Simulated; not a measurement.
Geometry relaxation of GeH3F

- system: GeH3F
- method: HF/6-31G*, RHF

The geometry comes from this level: GFN2-xTB. Figures and captions count atoms from 1; the log counts them from 0 in places.

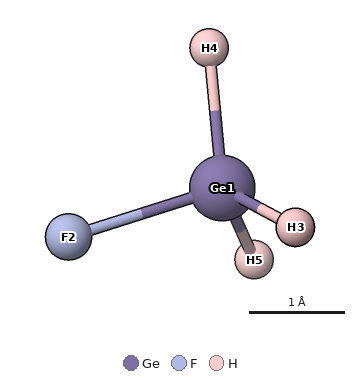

The structure as given in the input (ball-and-stick view, seen at a tilt; atoms are numbered from 1 in the order of the input). Sticks mark near contacts. Bond lengths as drawn: F–Ge 1.73 Å and Ge–H 1.49 Å.

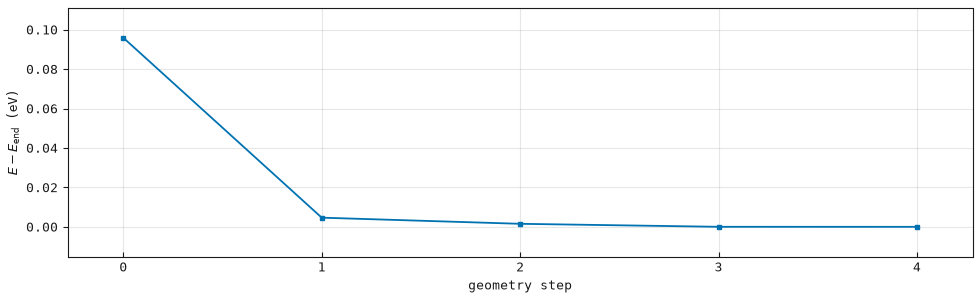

Progress of the relaxation, step by step (the first geometry is step 0 here and step 1 in the log).

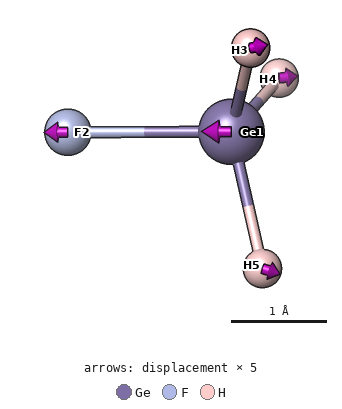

The starting structure with the displacements as pink arrows, magnified 5 times (ball-and-stick view, seen at a tilt). The two geometries are laid on each other by the best rigid fit. After 4 geometry steps the energy has fallen by 0.096 eV. Largest force component: 1.6 eV/Å at the start, 0.00019 eV/Å at the end. The atom that moves furthest after the best rigid fit is Ge1 (0.066 Å). Largest moves by element: Ge 0.066 Å, F 0.053 Å, H 0.042 Å. Among the contacts that change: Ge1–H3 1.493 → 1.534 Å, Ge1–F2 1.735 → 1.722 Å. Among the angles that change: F2–Ge1–H3 103.4° → 107.1°, H3–Ge1–H4 114.7° → 111.7°. (Atoms are counted from 1 in the order of the input.)

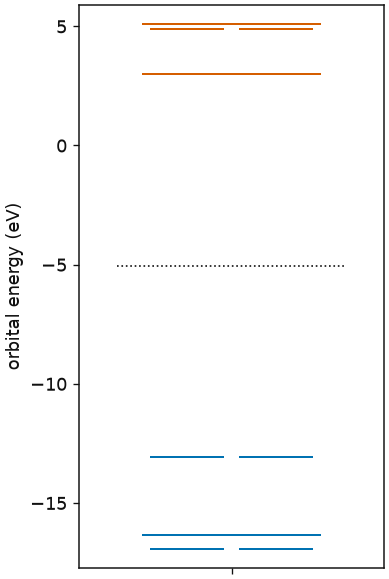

Orbital energies near the frontier; the dotted line parts filled from empty levels, and levels within 0.02 eV of each other stand side by side. Highest filled −13.09 eV, lowest empty 2.99 eV, 16.08 eV apart.

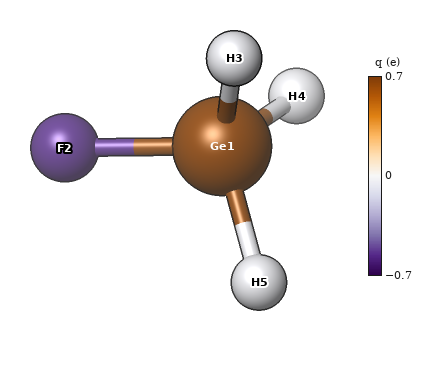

Mulliken charges, as the colour of each atom (ball-and-stick view, seen at an oblique angle; atoms are numbered from 1 in the order of the input). By element: Ge +0.66, F −0.55 and H −0.04 e.

The input that produced these results follows, with the program's output.

Input:
```yaml
crystal:
  periodic: [false, false, false]
  atoms:
    - {symbol: Ge, position_ang: [-0.001260, 0.000720, -0.139740]}
    - {symbol: F, position_ang: [0.010260, -0.018210, 1.594920]}
    - {symbol: H, position_ang: [1.448570, 0.011740, -0.494610]}
    - {symbol: H, position_ang: [-0.731820, 1.260740, -0.465520]}
    - {symbol: H, position_ang: [-0.725750, -1.254990, -0.495050]}
basis:
  gaussian:
    orbitals: "6-31G*"
hamiltonian:
  xc: hf
relax:
  f_tol: 0.002
output: {orbitals: {seedname: orbitals}}
```

Launch command:
```bash
dft run run.yaml --threads 1 --pin off --max-ram 2610MiB --events-out events.jsonl --progress --plain --runs-dir runs
```

The program's output:
```
The last accepted step is kept in runs//last_step.txt (removed where the run ends without a failure and the disk answers)
Functional definition: HF
  name "HF"
  exchange = exact_x
  correlation = 0
591 factors; integrals over basis functions are off by at most 3.5e-4 eV
mean field evaluation 1: about -59217.8976 eV, gradient 2.7e1 eV
mean field evaluation 2: about -59217.9213 eV, gradient 2.7e1 eV
mean field evaluation 4: about -59219.4443 eV, gradient 1.6e0 eV
mean field evaluation 8: about -59219.4548 eV, gradient 1.3e-1 eV
mean field -59219.45484085 eV, -2176.2748250131 hartree, gradient 2.3e-5 eV, S^2 0.000000; 0 other end points of the search recorded, 0 dependent functions left out
the calculation of the forces begins
reference -59219.45484085 eV, -2176.2748250131 hartree; 22, 22 occupied and 34, 34 virtual orbitals, 591 factors
relax step   1: F+E_penalty+E_count = -59219.45484085 eV  Δ(F+E_penalty+E_count) = +0.000e0 eV  max|allowed force component| = 1.574e0 eV/Å  Δτ_max = 0.0000 Å  (30 SCF iters, accepted)
these checks for a lower state are left out or cut short: starts, cluster_reference, orbital_swaps, neighbouring_geometries, increment
591 factors; integrals over basis functions are off by at most 3.6e-4 eV
mean field evaluation 16: about -59219.5461 eV, gradient 1.2e-4 eV
mean field -59219.54610354 eV, -2176.2781788550 hartree, gradient 7.8e-6 eV, S^2 0.000000; 0 other end points of the search recorded, 0 dependent functions left out
the calculation of the forces begins
reference -59219.54610354 eV, -2176.2781788550 hartree; 22, 22 occupied and 34, 34 virtual orbitals, 591 factors
relax step   2: F+E_penalty+E_count = -59219.54610354 eV  Δ(F+E_penalty+E_count) = -9.126e-2 eV  max|allowed force component| = 4.064e-1 eV/Å  Δτ_max = 0.0745 Å  (29 SCF iters, accepted)
these checks for a lower state are left out or cut short: starts, cluster_reference, orbital_swaps, neighbouring_geometries, increment
591 factors; integrals over basis functions are off by at most 3.7e-4 eV
mean field -59219.54921717 eV, -2176.2782932788 hartree, gradient 1.2e-5 eV, S^2 0.000000; 0 other end points of the search recorded, 0 dependent functions left out
the calculation of the forces begins
reference -59219.54921717 eV, -2176.2782932788 hartree; 22, 22 occupied and 34, 34 virtual orbitals, 591 factors
relax step   3: F+E_penalty+E_count = -59219.54921717 eV  Δ(F+E_penalty+E_count) = -3.114e-3 eV  max|allowed force component| = 1.147e-1 eV/Å  Δτ_max = 0.0109 Å  (24 SCF iters, accepted)
these checks for a lower state are left out or cut short: starts, cluster_reference, orbital_swaps, neighbouring_geometries, increment
591 factors; integrals over basis functions are off by at most 3.7e-4 eV
mean field -59219.55073567 eV, -2176.2783490827 hartree, gradient 9.1e-6 eV, S^2 0.000000; 0 other end points of the search recorded, 0 dependent functions left out
the calculation of the forces begins
reference -59219.55073567 eV, -2176.2783490827 hartree; 22, 22 occupied and 34, 34 virtual orbitals, 591 factors
relax step   4: F+E_penalty+E_count = -59219.55073567 eV  Δ(F+E_penalty+E_count) = -1.519e-3 eV  max|allowed force component| = 1.374e-2 eV/Å  Δτ_max = 0.0106 Å  (23 SCF iters, accepted)
these checks for a lower state are left out or cut short: starts, cluster_reference, orbital_swaps, neighbouring_geometries, increment
591 factors; integrals over basis functions are off by at most 3.7e-4 eV
mean field evaluation 32: about -59219.5180 eV, gradient 3.5e-1 eV
mean field -59219.55075182 eV, -2176.2783496762 hartree, gradient 3.0e-5 eV, S^2 0.000000; 0 other end points of the search recorded, 0 dependent functions left out
the calculation of the forces begins
reference -59219.55075182 eV, -2176.2783496762 hartree; 22, 22 occupied and 34, 34 virtual orbitals, 591 factors
relax step   5: F+E_penalty+E_count = -59219.55075182 eV  Δ(F+E_penalty+E_count) = -1.615e-5 eV  max|allowed force component| = 1.949e-4 eV/Å  Δτ_max = 0.0010 Å  (19 SCF iters, accepted)
591 factors; integrals over basis functions are off by at most 3.7e-4 eV
mean field -59219.55075182 eV, -2176.2783496762 hartree, gradient 3.0e-5 eV, S^2 0.000000; 1 other end points of the search recorded, 0 dependent functions left out
the calculation of the forces begins
reference -59219.55075182 eV, -2176.2783496762 hartree; 22, 22 occupied and 34, 34 virtual orbitals, 591 factors
Total energy: -59219.55075182 eV, -2176.2783496762 hartree
Atom 0 at    -0.000480     0.000855    -0.073728 Å, force    -0.000035    -0.000093    -0.000013 eV/Å
Atom 1 at     0.010714    -0.019153     1.647842 Å, force    -0.000002    -0.000010     0.000136 eV/Å
Atom 2 at     1.462325     0.010914    -0.534179 Å, force     0.000195    -0.000037    -0.000053 eV/Å
Atom 3 at    -0.740339     1.273002    -0.505188 Å, force    -0.000142     0.000183    -0.000057 eV/Å
Atom 4 at    -0.732220    -1.265618    -0.534747 Å, force    -0.000016    -0.000043    -0.000013 eV/Å
Dipole moment:    -0.003072     0.005488    -0.472358 e Å
```

Trajectory as extended XYZ (Å, eV, eV/Å), 5 frames, from step=1 to step=5:
```
5
Properties=species:S:1:pos:R:3:forces:R:3 step=1 energy=-59219.45484
Ge   -0.0013    0.0007   -0.1397    0.0167  -0.0085   1.5737
F     0.0103   -0.0182    1.5949   -0.0013  -0.0037  -0.0755
H     1.4486    0.0117   -0.4946    0.7198   0.0014  -0.5036
H    -0.7318    1.2607   -0.4655   -0.3740   0.6315  -0.4916
H    -0.7258   -1.2550   -0.4950   -0.3612  -0.6207  -0.5029
5
Properties=species:S:1:pos:R:3:forces:R:3 step=2 energy=-59219.54610
Ge   -0.0003    0.0012   -0.0652    0.0002  -0.0073   0.2244
F     0.0107   -0.0197    1.6678   -0.0018   0.0073  -0.4064
H     1.4548    0.0105   -0.5437    0.0560   0.0026   0.0609
H    -0.7371    1.2666   -0.5149   -0.0253   0.0484   0.0624
H    -0.7282   -1.2586   -0.5440   -0.0292  -0.0510   0.0587
5
Properties=species:S:1:pos:R:3:forces:R:3 step=3 energy=-59219.54922
Ge   -0.0003    0.0010   -0.0640   -0.0015  -0.0016  -0.1147
F     0.0107   -0.0194    1.6569    0.0004   0.0018  -0.0201
H     1.4559    0.0106   -0.5405    0.0473   0.0017   0.0450
H    -0.7375    1.2675   -0.5116   -0.0218   0.0408   0.0462
H    -0.7288   -1.2597   -0.5408   -0.0244  -0.0427   0.0436
5
Properties=species:S:1:pos:R:3:forces:R:3 step=4 energy=-59219.55074
Ge   -0.0005    0.0008   -0.0747    0.0006   0.0011   0.0137
F     0.0107   -0.0191    1.6471   -0.0002  -0.0005  -0.0035
H     1.4630    0.0110   -0.5336   -0.0071  -0.0008  -0.0034
H    -0.7406    1.2736   -0.5046    0.0029  -0.0063  -0.0037
H    -0.7327   -1.2664   -0.5342    0.0038   0.0064  -0.0031
5
Properties=species:S:1:pos:R:3:forces:R:3 step=5 energy=-59219.55075
Ge   -0.0005    0.0009   -0.0737    0.0000  -0.0001   0.0000
F     0.0107   -0.0192    1.6478    0.0000   0.0000   0.0001
H     1.4623    0.0109   -0.5342    0.0002   0.0000  -0.0001
H    -0.7403    1.2730   -0.5052   -0.0001   0.0002  -0.0001
H    -0.7322   -1.2656   -0.5347    0.0000   0.0000   0.0000
```

Key numbers:

```csv
quantity,value
outcome,converged
total energy,−2176.278350 hartree
basis functions,56
largest force,0.000 eV/Å
SCF solution under orbital rotations,stable
HOMO,−13.09 eV
LUMO,2.99 eV
dipole moment,2.27 D
hardware,"1 thread of Intel Xeon (Sapphire Rapids), 176 GiB of memory available, shared host"
wall time,8.1 s
peak memory,0.1 GiB
```
